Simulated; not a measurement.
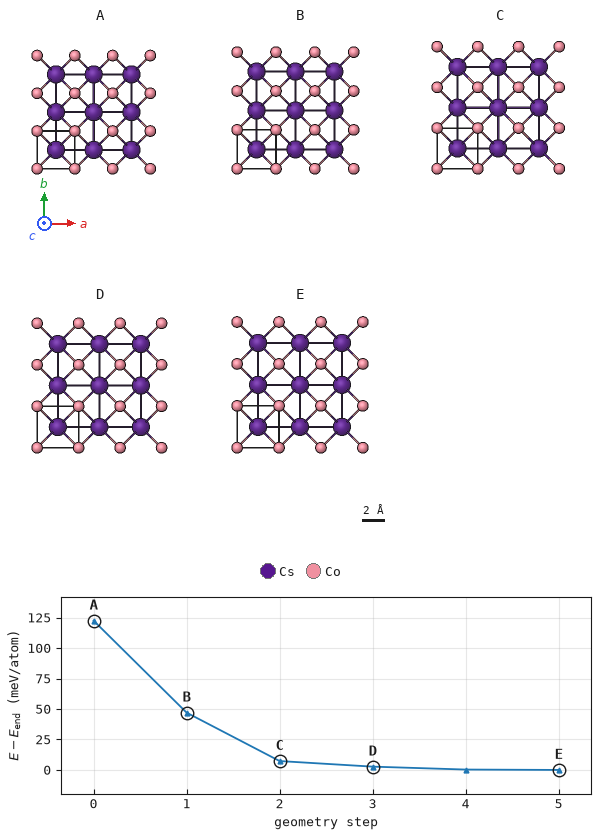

Frames of a relaxation of solid CsCo (built on the CuAu (L1_0)_123 type), marked on the history of the run. Style: ball-and-stick. Shown: the cell of the calculation, repeated 3 × 3 × 1 with one cell outlined, along the c axis.

Case: CuAu (L1_0) type (P4/mmm, No. 123).

Computed with an electronic-structure code, DFT PBE, scalar-relativistic, plane waves, PAW. (plane-wave cutoff 420 eV; k-point mesh 16 × 16 × 12; occupations gaussian; smearing width 0.1 eV; collinear spin; cell and atoms relaxed; force threshold 0.01 eV/Å; at most 80 steps)

> What happens along the run?

The run was cut off at its time limit before the relaxation converged, so the last structure is only a point on the way. The atoms keep their places relative to the cell (all moves are under 0.005 Å). The volume changes by +29.4 %, with a = b 3.539 → 3.931 Å (+11.1 %), c 4.638 → 4.865 Å (+4.9 %). Among the contacts that change: Cs–Cs 3.539 → 3.931 Å, Co–Cs 3.412 → 3.693 Å. The space group stays P4/mmm (No. 123). The energy falls by 123 meV per atom in 5 geometry steps. All forces vanish by symmetry, so only the cell relaxes. The pressure goes from 4.91 to 0.04 GPa. From step 0 to 1: volume +11.3 %, energy −75.5 meV per atom. From step 1 to 2: volume +14.0 %, energy −39.7 meV per atom. From step 2 to 3: volume +2.8 %, energy −4.6 meV per atom. From step 3 to 5: volume −0.8 %, energy −2.7 meV per atom.

Run time: the PBE cell relaxation behind this (2 atoms in its input) was stopped at its time limit after 4.8 min of wall time on one thread of Intel Xeon Platinum 8488C (Sapphire Rapids), with a peak memory of 0.82 GiB. Launch command: `dft run input.yaml --threads 1 --pin off --max-ram 2560MiB --backend cpu --events-out ev --progress --plain --runs-dir out`. The host was shared, and the program was a development build.
